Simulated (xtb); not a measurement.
## Frequency calculation, with input and output: CH8FPSi2 (part 1 of 2)

- system: CH8FPSi2, SMILES C[SiH](F)[SiH2]P
- method: GFN2-xTB (xtb 6.7.1)

The geometry was optimised with GFN2-xTB.

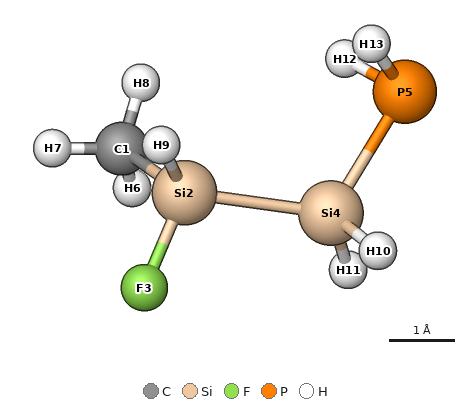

*The structure (ball-and-stick view, seen at a tilt; atoms are numbered from 1 in the order of the input).*

Bond lengths as drawn: C–H 1.09 Å, C–Si 1.90 Å, F–Si 1.62 Å, H–P 1.38 Å, H–Si 1.46 to 1.47 Å, P–Si 2.24 Å and Si–Si 2.32 Å.

## Input (geom.xyz)
```
13
start
C     -1.552629    -0.791592     0.967615
Si     0.343780    -0.718596     0.892456
F      0.855241    -2.248373     1.044841
Si     1.170153     0.055076    -1.136036
P      0.611353     2.168902    -1.638803
H     -1.958716    -1.349908     0.127355
H     -1.893070    -1.279815     1.877035
H     -1.992169     0.201411     0.944227
H      0.868793    -0.102958     2.113104
H      2.639078     0.048177    -1.197039
H      0.701708    -0.719632    -2.296539
H     -0.723722     2.045225    -1.299284
H      0.930221     2.692084    -0.398924
```

## File xcontrol
```
$hess
   sccacc=0.05
$end
```

Hardware: 1 thread of Intel Xeon @ 2.50GHz (Skylake/Cascade Lake), 189 GiB of memory available, shared host.

Run as:
```bash
xtb geom.xyz --chrg 0 -u 0 --hess --input xcontrol --parallel 1 > out.txt
```

## Log
```
* xtb version 6.7.1
   ID    Z sym.   atoms
    1    6 C      1
    2   14 Si     2, 4
    3    9 F      3
    4   15 P      5
    5    1 H      6-13

           -------------------------------------------------
          |                Calculation Setup                |
           -------------------------------------------------

          program call               : xtb geom.xyz --chrg 0 -u 0 --hess --input xcontrol --parallel 1
          coordinate file            : geom.xyz
          omp threads                :                     1

           -------------------------------------------------
          |                 G F N 2 - x T B                 |
           -------------------------------------------------

      * Hamiltonian:
        H0-scaling (s, p, d)           1.850000    2.230000    2.230000
        zeta-weighting                 0.500000
      * Dispersion:
        s8                             2.700000
        a1                             0.520000
        a2                             5.000000
        s9                             5.000000
      * Repulsion:
        kExp                           1.500000    1.000000
        rExp                           1.000000
      * Coulomb:
        alpha                          2.000000
        third order                    shell-resolved
        anisotropic                    true
        a3                             3.000000
        a5                             4.000000
        cn-shift                       1.200000
        cn-exp                         4.000000
        max-rad                        5.000000

          ...................................................
          :                      SETUP                      :
          :.................................................:
          :  # basis functions                  46          :
          :  # atomic orbitals                  43          :
          :  # shells                           21          :
          :  # electrons                        32          :
          :  max. iterations                   250          :
          :  Hamiltonian                  GFN2-xTB          :
          :  restarted?                      false          :
          :  GBSA solvation                  false          :
          :  PC potential                    false          :
          :  electronic temp.          300.0000000     K    :
          :  accuracy                    1.0000000          :
          :  -> integral cutoff          0.2500000E+02      :
          :  -> integral neglect         0.1000000E-07      :
          :  -> SCF convergence          0.1000000E-05 Eh   :
          :  -> wf. convergence          0.1000000E-03 e    :
          :  Broyden damping             0.4000000          :
          :  net charge                          0          :
          :  unpaired electrons                  0          :
          ...................................................

 iter      E             dE          RMSdq      gap      omega  full diag
   1    -16.9915295 -0.169915E+02  0.742E+00    3.37       0.0  T
   2    -17.1009425 -0.109413E+00  0.268E+00    3.95       1.0  T
   3    -17.1064798 -0.553735E-02  0.209E+00    4.14       1.0  T
   4    -17.1087312 -0.225130E-02  0.101E+00    4.08       1.0  T
   5    -17.1084871  0.244023E-03  0.735E-01    4.12       1.0  T
   6    -17.1091311 -0.643937E-03  0.415E-01    4.12       1.0  T
   7    -17.1092533 -0.122205E-03  0.189E-01    4.10       1.0  T
   8    -17.1092675 -0.141803E-04  0.622E-02    4.08       1.0  T
   9    -17.1092694 -0.193066E-05  0.243E-02    4.09       1.1  T
  10    -17.1092688  0.554322E-06  0.186E-02    4.08       1.5  T
  11    -17.1092698 -0.956137E-06  0.616E-03    4.09       4.5  T
  12    -17.1092698 -0.944198E-09  0.299E-03    4.09       9.3  T
  13    -17.1092698 -0.565998E-08  0.920E-04    4.09      30.1  T
  14    -17.1092698 -0.940705E-09  0.222E-04    4.09     125.0  T

   *** convergence criteria satisfied after 14 iterations ***

         #    Occupation            Energy/Eh            Energy/eV
      -------------------------------------------------------------
         1        2.0000           -0.8569146             -23.3178
       ...           ...                  ...                  ...
        10        2.0000           -0.4802203             -13.0675
        11        2.0000           -0.4700011             -12.7894
        12        2.0000           -0.4420562             -12.0290
        13        2.0000           -0.4378279             -11.9139
        14        2.0000           -0.4285249             -11.6608
        15        2.0000           -0.4012971             -10.9198
        16        2.0000           -0.3752794             -10.2119 (HOMO)
        17                         -0.2251526              -6.1267 (LUMO)
        18                         -0.2218673              -6.0373
        19                         -0.2049119              -5.5759
        20                         -0.2014097              -5.4806
        21                         -0.1661758              -4.5219
       ...                                ...                  ...
        43                          1.0729799              29.1973
      -------------------------------------------------------------
                  HL-Gap            0.1501268 Eh            4.0852 eV
             Fermi-level           -0.3002160 Eh           -8.1693 eV

 SCC (total)                   0 d,  0 h,  0 min,  0.025 sec
 SCC setup                      ...        0 min,  0.000 sec (  0.906%)
 Dispersion                     ...        0 min,  0.000 sec (  0.456%)
 classical contributions        ...        0 min,  0.000 sec (  0.140%)
 integral evaluation            ...        0 min,  0.003 sec ( 14.050%)
 iterations                     ...        0 min,  0.014 sec ( 55.206%)
 molecular gradient             ...        0 min,  0.007 sec ( 28.050%)
 printout                       ...        0 min,  0.000 sec (  1.022%)

         :::::::::::::::::::::::::::::::::::::::::::::::::::::
         ::                     SUMMARY                     ::
         :::::::::::::::::::::::::::::::::::::::::::::::::::::
         :: total energy             -16.974452426155 Eh    ::
         :: gradient norm              0.000055115548 Eh/a0 ::
         :: HOMO-LUMO gap              4.085157896783 eV    ::
         ::.................................................::
         :: SCC energy               -17.109236500829 Eh    ::
         :: -> isotropic ES            0.039271879582 Eh    ::
         :: -> anisotropic ES         -0.002246087240 Eh    ::
         :: -> anisotropic XC          0.003822736162 Eh    ::
         :: -> dispersion             -0.008944706323 Eh    ::
         :: repulsion energy           0.134784074674 Eh    ::
         :: add. restraining           0.000000000000 Eh    ::
         :: total charge              -0.000000000000 e     ::
         :::::::::::::::::::::::::::::::::::::::::::::::::::::

           -------------------------------------------------
          |                Numerical Hessian                |
           -------------------------------------------------
step length          :   0.00500
SCC accuracy         :   0.05000
Hessian scale factor :   1.00000
frozen atoms in %    :   0.00000    0
RMS gradient         :   0.00005
estimated CPU  time      0.02 min

writing file <hessian>.

 projected vibrational frequencies (cm⁻¹)
eigval :       -0.00    -0.00    -0.00     0.00     0.00     0.00
eigval :       19.05    75.38    90.44   107.24   140.76   161.45
eigval :      208.47   350.92   408.49   496.29   539.89   591.06
eigval :      618.94   653.88   712.25   724.15   732.35   778.07
eigval :      787.27   826.32   833.77  1153.30  1373.49  1477.83
eigval :     1479.32  2177.23  2191.85  2230.87  2294.84  2384.57
eigval :     3026.07  3033.59  3042.09
           -------------------------------------------------
          |                Property Printout                |
           -------------------------------------------------

    * Orbital Energies and Occupations

         #    Occupation            Energy/Eh            Energy/eV
      -------------------------------------------------------------
         1        2.0000           -0.8569160             -23.3179
       ...           ...                  ...                  ...
         4        2.0000           -0.6230061             -16.9529
         5        2.0000           -0.5751580             -15.6508
         6        2.0000           -0.5141653             -13.9912
         7        2.0000           -0.5121933             -13.9375
         8        2.0000           -0.5022173             -13.6660
         9        2.0000           -0.4811473             -13.0927
        10        2.0000           -0.4802200             -13.0675
        11        2.0000           -0.4700001             -12.7894
        12        2.0000           -0.4420560             -12.0290
        13        2.0000           -0.4378270             -11.9139
        14        2.0000           -0.4285253             -11.6608
        15        2.0000           -0.4012969             -10.9198
        16        2.0000           -0.3752792             -10.2119 (HOMO)
        17                         -0.2251528              -6.1267 (LUMO)
        18                         -0.2218674              -6.0373
        19                         -0.2049115              -5.5759
        20                         -0.2014093              -5.4806
        21                         -0.1661763              -4.5219
        22                         -0.1541377              -4.1943
        23                         -0.1419167              -3.8618
        24                         -0.1174918              -3.1971
        25                         -0.0834159              -2.2699
        26                         -0.0615889              -1.6759
        27                         -0.0263102              -0.7159
       ...                                ...                  ...
        43                          1.0729802              29.1973
      -------------------------------------------------------------
                  HL-Gap            0.1501264 Eh            4.0851 eV
             Fermi-level           -0.3002160 Eh           -8.1693 eV

     #   Z          covCN         q      C6AA      α(0)
     1   6 C        3.649    -0.203    24.896     7.168
     2  14 Si       3.437     0.484   104.302    19.949
     3   9 F        0.705    -0.290    12.221     4.128
     4  14 Si       3.699     0.399    99.683    19.122
     5  15 P        2.883    -0.314   175.116    23.779
     6   1 H        0.925     0.041     2.437     2.441
     7   1 H        0.925     0.045     2.386     2.416
     8   1 H        0.925     0.028     2.617     2.530
     9   1 H        0.918    -0.067     4.546     3.335
    10   1 H        0.916    -0.085     5.072     3.523
    11   1 H        0.916    -0.076     4.787     3.422
    12   1 H        0.977     0.020     2.729     2.582
    13   1 H        0.977     0.019     2.737     2.585

 Mol. C6AA /au·bohr⁶  :       3134.894089
 Mol. C8AA /au·bohr⁸  :     128586.734716
 Mol. α(0) /au        :         96.977373

Wiberg/Mayer (AO) data.
largest (>0.10) Wiberg bond orders for each atom

 ---------------------------------------------------------------------------
     #   Z sym  total        # sym  WBO       # sym  WBO       # sym  WBO
```

Time and hardware: the xtb run behind this (13 atoms in its input) needed 1.8 s on one thread of Intel Xeon at 2.5 GHz (Skylake/Cascade Lake). The machine was shared, so the time is rough.
